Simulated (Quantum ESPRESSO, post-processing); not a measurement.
# GaN/Ga(1-x)Al(x)N (10-10) interfaces, on the lattice of GaN, stepped through the share x of Al, part 8 of 10

Aim: how the results for GaN/Ga(1-x)Al(x)N (10-10) interfaces, on the lattice of GaN change with the share x of Al.

Quantum ESPRESSO 7.5; plane-wave DFT, LDA, GBRV ultrasoft pseudopotentials.

So far. Step 11 (Variable-cell relaxation, 0.5):  The last row is no step: it is a fresh SCF in the final cell with a new plane-wave basis, +3 meV from the row before. Step 15 (Relaxing cell and ions, 0.75):  The last row is no step: it is a fresh SCF in the final cell with a new plane-wave basis, +3 meV from the row before.

## (16) SCF with pw.x, 0.75

m2.bulk.in reads:

```
&control
  prefix = 'm2.bulk'
  outdir = './out'
  pseudo_dir = './pseudo'
  calculation = 'scf'
  tprnfor = .true.
/
&system
  ibrav = 0
  nat = 8
  ntyp = 3
  ecutwfc = 40
  ecutrho = 200
  occupations = 'smearing'
  smearing = 'fd'
  degauss = 0.002
  nbnd = 28
/
&electrons
  conv_thr = 1e-09
  mixing_beta = 0.4
  electron_maxstep = 120
/
ATOMIC_SPECIES
  Al  26.9815  al_lda_v1.uspp.F.UPF
  N   14.0070  n_lda_v1.2.uspp.F.UPF
  Ga  69.7230  ga_lda_v1.4.uspp.F.UPF
CELL_PARAMETERS angstrom
  3.15391494600000 0.00000000000000 0.00000000000000
  0.00000000000000 5.14194925300000 0.00000000000000
  0.00000000000000 0.00000000000000 5.31249366400000
ATOMIC_POSITIONS crystal
  Al  0.500000000000 0.499849801200 0.169205421400
  N   0.500000000000 0.873860295200 0.176020668400
  Al  0.000000000000 0.000347319700 0.331888416300
  N   0.000000000000 0.374280897300 0.330539798200
  Al  0.000000000000 0.500227882400 0.666001645500
  N   0.000000000000 0.871852622400 0.662670777400
  Ga  0.500000000000 0.002008031500 0.832556888400
  N   0.500000000000 0.385573150300 0.831116384300
K_POINTS automatic
  10 6 6 0 0 0
```

Started as:

```sh
$ OMP_NUM_THREADS=1 mpirun -n 4 pw.x -nk 4 -in m2.bulk.in > m2.bulk.out
```

Output:

```text
[banner, memory and clock lines left out]
Program PWSCF v.7.5 starts
[...]
Message from routine setup:
[...]
number of electrons       =        48.00
     number of Kohn-Sham states=           28
     kinetic-energy cutoff     =      40.0000  Ry
     charge density cutoff     =     200.0000  Ry
[...]
number of k points=   120  Fermi-Dirac smearing, width (Ry)=  0.0020
[...]
Dense  grid:    27745 G-vectors     FFT dimensions: (  27,  45,  45)
[...]
Starting wfcs are   40 randomized atomic wfcs
[...]
estimated scf accuracy    <       2.87785537 Ry
[...]
estimated scf accuracy    <       0.12325955 Ry
[...]
estimated scf accuracy    <       0.02593910 Ry
[...]
estimated scf accuracy    <       0.00397724 Ry
[...]
estimated scf accuracy    <       0.00042418 Ry
[...]
estimated scf accuracy    <       0.00001496 Ry
[...]
estimated scf accuracy    <       0.00000433 Ry
[...]
estimated scf accuracy    <       0.00000046 Ry
[...]
estimated scf accuracy    <       0.00000006 Ry
[...]
estimated scf accuracy    <       0.00000003 Ry
[...]
estimated scf accuracy    <          1.2E-09 Ry
[...]
the Fermi energy is     9.6681 ev
!    total energy              =    -516.27413002 Ry
     estimated scf accuracy    <          4.4E-10 Ry
     smearing contrib. (-TS)   =       0.00000000 Ry
     internal energy E=F+TS    =    -516.27413002 Ry
[...]
one-electron contribution =    -448.46576880 Ry
     hartree contribution      =     250.34847193 Ry
     xc contribution           =     -82.50610569 Ry
     ewald contribution        =    -235.65072746 Ry
     convergence has been achieved in  12 iterations
[...]
Total force =     0.000619     Total SCF correction =     0.000032
[...]
```

Elapsed: 45 s, on 4 MPI ranks of Arm Neoverse V1, shared host; peak memory 0.44 GiB.

This step gave:

* free energy: -7024.2674 eV
* Fermi energy: 9.668 eV
* valence top, on the run's zero: 7.758 eV
* conduction bottom, on the run's zero: 11.13 eV
* gap by band count: 3.371 eV

## (17) SCF with pw.x, 0.75

System of this step: GaN/Ga(1-x)Al(x)N (10-10) superlattice, x = 3/4. The cell holds 32 atoms: 10 Ga, 16 N and 6 Al. Its edges and angles: a = 3.154 Å, b = 5.142 Å, c = 21.550 Å, α = 90.0°, β = 90.0°, γ = 90.0°. The structure's axis is c.

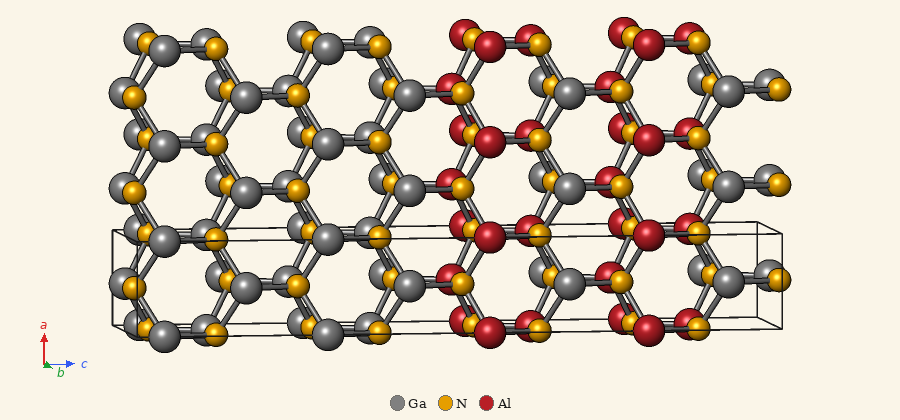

The cell of this step (gallium grey, nitrogen orange, aluminium red). 3×1×1 cells are drawn. Some periodic images of atoms are drawn too.

m2.scf.in reads:

```
&control
  prefix = 'm2.scf'
  outdir = './out'
  pseudo_dir = './pseudo'
  calculation = 'scf'
  tprnfor = .true.
/
&system
  ibrav = 0
  nat = 32
  ntyp = 3
  ecutwfc = 40
  ecutrho = 200
  occupations = 'smearing'
  smearing = 'fd'
  degauss = 0.002
/
&electrons
  conv_thr = 1e-08
  mixing_beta = 0.4
  electron_maxstep = 160
  mixing_mode = 'TF'
  mixing_ndim = 12
/
ATOMIC_SPECIES
  Ga  69.7230  ga_lda_v1.4.uspp.F.UPF
  N   14.0070  n_lda_v1.2.uspp.F.UPF
  Al  26.9815  al_lda_v1.uspp.F.UPF
CELL_PARAMETERS angstrom
  3.15391494600000 0.00000000000000 0.00000000000000
  0.00000000000000 5.14194925300000 0.00000002900000
  0.00000000000000 0.00000000000000 21.55040880800000
ATOMIC_POSITIONS crystal
  Ga  0.500000000000 0.500307347800 0.000000000000
  N   0.500000000000 0.876692535000 0.000000041673
  Ga  0.000000000000 0.000307532300 0.042247401868
  N   0.000000000000 0.376692647100 0.042247180600
  Ga  0.000000000000 0.500307498000 0.126742463118
  N   0.000000000000 0.876692616000 0.126742702332
  Ga  0.500000000000 0.000307346400 0.168989890841
  N   0.500000000000 0.376692477400 0.168989830309
  Ga  0.500000000000 0.500307347800 0.253485248873
  N   0.500000000000 0.876692535000 0.253485290545
  Ga  0.000000000000 0.000307532300 0.295732650740
  N   0.000000000000 0.376692647100 0.295732429473
  Ga  0.000000000000 0.500307498000 0.380227711991
  N   0.000000000000 0.876692616000 0.380227951205
  Ga  0.500000000000 0.000307346400 0.422475139714
  N   0.500000000000 0.376692477400 0.422475079181
  Al  0.500000000000 0.499849801200 0.506970497745
  N   0.500000000000 0.873860295200 0.508650556663
  Al  0.000000000000 0.000347319700 0.547074255745
  N   0.000000000000 0.374280897300 0.546741801490
  Al  0.000000000000 0.500227882400 0.629438095290
  N   0.000000000000 0.871852622400 0.628616987169
  Ga  0.500000000000 0.002008031500 0.670496419543
  N   0.500000000000 0.385573150300 0.670141314033
  Al  0.500000000000 0.499849801200 0.753485248873
  N   0.500000000000 0.873860295200 0.755165307791
  Al  0.000000000000 0.000347319700 0.793589006873
  N   0.000000000000 0.374280897300 0.793256552618
  Al  0.000000000000 0.500227882400 0.875952846418
  N   0.000000000000 0.871852622400 0.875131738297
  Ga  0.500000000000 0.002008031500 0.917011170670
  N   0.500000000000 0.385573150300 0.916656065160
K_POINTS automatic
  6 5 1 0 0 0
```

Started as:

```sh
$ OMP_NUM_THREADS=1 mpirun -n 4 pw.x -nk 2 -in m2.scf.in > m2.scf.out
```

Output:

```text
[banner, memory and clock lines left out]
Program PWSCF v.7.5 starts
[...]
Message from routine setup:
[...]
number of electrons       =       288.00
     number of Kohn-Sham states=          173
     kinetic-energy cutoff     =      40.0000  Ry
     charge density cutoff     =     200.0000  Ry
[...]
number of k points=    12  Fermi-Dirac smearing, width (Ry)=  0.0020
[...]
Dense  grid:   112799 G-vectors     FFT dimensions: (  27,  45, 192)
[...]
Starting wfcs are  208 randomized atomic wfcs
[...]
estimated scf accuracy    <    3861.47844776 Ry
[...]
estimated scf accuracy    <    1318.82055381 Ry
[...]
estimated scf accuracy    <      76.46126688 Ry
[...]
estimated scf accuracy    <      16.33668452 Ry
[...]
estimated scf accuracy    <     116.27629712 Ry
[...]
estimated scf accuracy    <       5.32731723 Ry
[...]
negative rho (up, down):  1.729E-04 0.000E+00
[...]
estimated scf accuracy    <       2.08830741 Ry
[...]
negative rho (up, down):  1.696E-03 0.000E+00
[...]
estimated scf accuracy    <       0.74197911 Ry
[...]
negative rho (up, down):  2.005E-03 0.000E+00
[...]
estimated scf accuracy    <       0.51052778 Ry
[...]
negative rho (up, down):  6.567E-04 0.000E+00
[...]
estimated scf accuracy    <       0.28990248 Ry
[...]
estimated scf accuracy    <       0.22874720 Ry
[...]
estimated scf accuracy    <       0.13556500 Ry
[...]
estimated scf accuracy    <       0.06868735 Ry
[...]
estimated scf accuracy    <       0.03930205 Ry
[...]
estimated scf accuracy    <       0.02144855 Ry
[...]
estimated scf accuracy    <       0.00547032 Ry
[...]
estimated scf accuracy    <       0.00045892 Ry
[...]
estimated scf accuracy    <       0.00071650 Ry
[...]
estimated scf accuracy    <       0.00034070 Ry
[...]
estimated scf accuracy    <       0.00026191 Ry
[...]
estimated scf accuracy    <       0.00012018 Ry
[...]
estimated scf accuracy    <       0.00005803 Ry
[...]
estimated scf accuracy    <       0.00002339 Ry
[...]
estimated scf accuracy    <       0.00000857 Ry
[...]
estimated scf accuracy    <       0.00000518 Ry
[...]
estimated scf accuracy    <       0.00000234 Ry
[...]
estimated scf accuracy    <       0.00000110 Ry
[...]
estimated scf accuracy    <       0.00000028 Ry
[...]
estimated scf accuracy    <       0.00000010 Ry
[...]
estimated scf accuracy    <       0.00000004 Ry
[...]
the Fermi energy is    11.1440 ev
!    total energy              =   -4514.25853483 Ry
     estimated scf accuracy    <          9.6E-09 Ry
     smearing contrib. (-TS)   =      -0.00000000 Ry
     internal energy E=F+TS    =   -4514.25853483 Ry
[...]
one-electron contribution =   -7063.23153764 Ry
     hartree contribution      =    3681.59889151 Ry
     xc contribution           =    -591.06045077 Ry
     ewald contribution        =    -541.56543793 Ry
     convergence has been achieved in  31 iterations
[...]
Total force =     0.054836     Total SCF correction =     0.000579
[...]
```

The job ended after 10 min (4 MPI ranks; peak memory 1.1 GiB; 41 min of CPU time).

Numbers from this step:

* free energy: -61419.6163 eV
* Fermi energy: 11.14 eV

## (18) The line-up

Read from the output:

```
mean potential in the stack, first crystal                       : 3.587 eV
slope of the running mean in the stack, first crystal            : -0.001659 eV/Å
mean potential in the stack, second crystal                      : 3.677 eV
valence top over the bulk's mean potential, second crystal       : 5.487 eV
conduction bottom over the bulk's mean potential, second crystal : 8.858 eV
slope of the running mean in the stack, second crystal           : 0.001871 eV/Å
period along the stack, second crystal                           : 5.312 Å
```

(Continued in part 9 of 10.)

[Logs are printed without paths, hosts, clocks, repeated set-up lines and the standing remarks that a program may print on its own settings, such as how far it seeks lower states.]

[Hosts, paths, dates, database ids (printed as entryN), source tags and the programs' standing remarks are cut or masked in the printed files.]

[Maps of the electrostatic potential energy from the unnamed code leave out the sawtooth potential of an applied field or a dipole correction, so their vacuum need not be flat; planar profiles and work functions include it.]
